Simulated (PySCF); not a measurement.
# AlCl$_{2}$F (SMILES [F][Al]([Cl])[Cl]): what the fields show

The calculation's input:

```
{"job": {"kind": "uv", "xc": "CAM-B3LYP", "basis": "def2-SVPD", "nstates": 8, "ntriplets": 3}, "charge": 0, "multiplicity": 1}
F     -0.061667     1.687885    -0.010175
Al     0.001321     0.034353    -0.004299
Cl     1.843553    -0.789972     0.003025
Cl    -1.772972    -0.927494    -0.011406
```

Command:

```sh
OMP_NUM_THREADS=1 python probes_run.py task.json out
```

Geometry: GFN2-xTB.

Theory: CAM-B3LYP/def2-SVPD, SCF density, gas phase in PySCF 2.14.0.

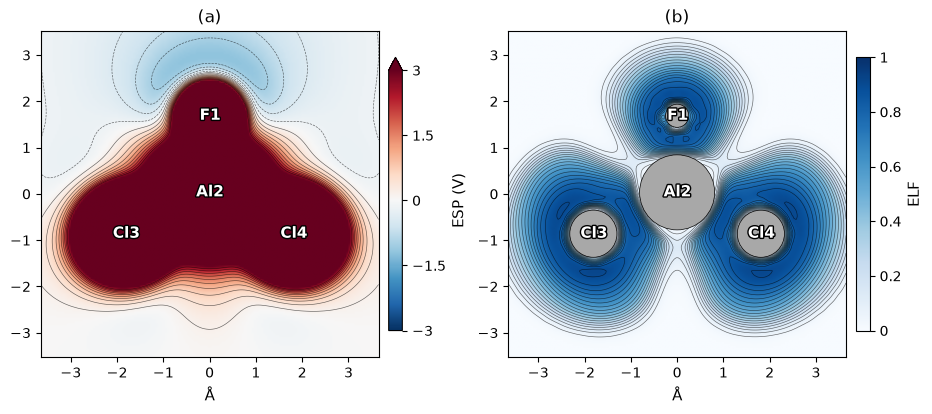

Figure 1. (a) molecular electrostatic potential; (b) ELF on the molecular plane. Grey discs cover the atomic cores in the ELF map.

> Interpret the plot.

- The plane passes through F, Al and Cl nuclei.
- Al–F (1.65 Å): the ELF peaks at about 0.85 in the valence shell of F, 0.6 Å from its nucleus, and is about 0.30 at the midpoint.
- Al–Cl (2.02 Å): the ELF peaks at about 0.90 in the valence shell of Cl, 0.9 Å from its nucleus, and is about 0.80 at the midpoint.
- The ELF also peaks beside Cl3, Cl4 and F1, away from the bonds: lone-pair regions.
- In this plane, outside the dense part of the molecule, the potential is most negative (−1.2 V) near F1.

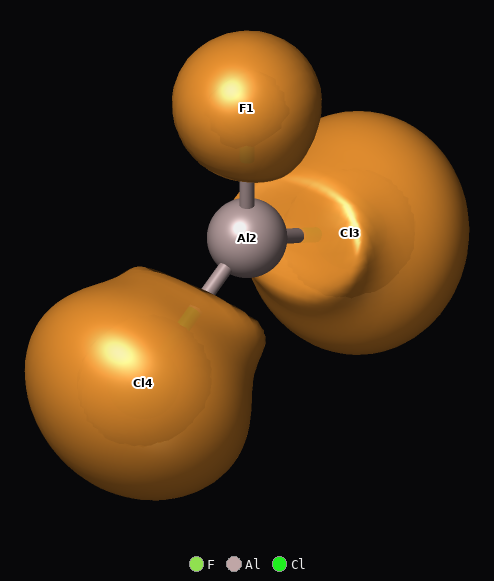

Figure 2. Isosurface of the electron localisation function at 0.75 (orange), seen at an oblique angle. Only the valence region is drawn (cores and ρ < 0.01 e/Å³ removed).

> Where are the electrons localised?

The surface consists of two regions on Cl in which the atom's valence shell and bonds are merged and one region wrapped around F (its valence shell).

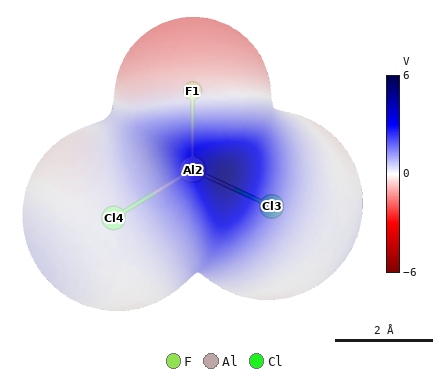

Figure 3. The molecular electrostatic potential painted on the density surface at 0.002 e/bohr³, seen at a tilt; the colour scale runs from red (negative) to blue (positive).

> Where is the surface potential most negative and most positive?

The most negative region (about −1.1 V) lies over F1, the most positive (about +4.9 V) over Al2.

> How polar is the molecule by this calculation?

Its dipole moment is 1.00 D.

The TDDFT CAM-B3LYP/def2-SVPD run behind this (4 atoms in its input) took 9.8 s of wall time on one thread of Arm Neoverse N1, with a peak memory of 0.39 GiB. The host was shared, so the time is rough.
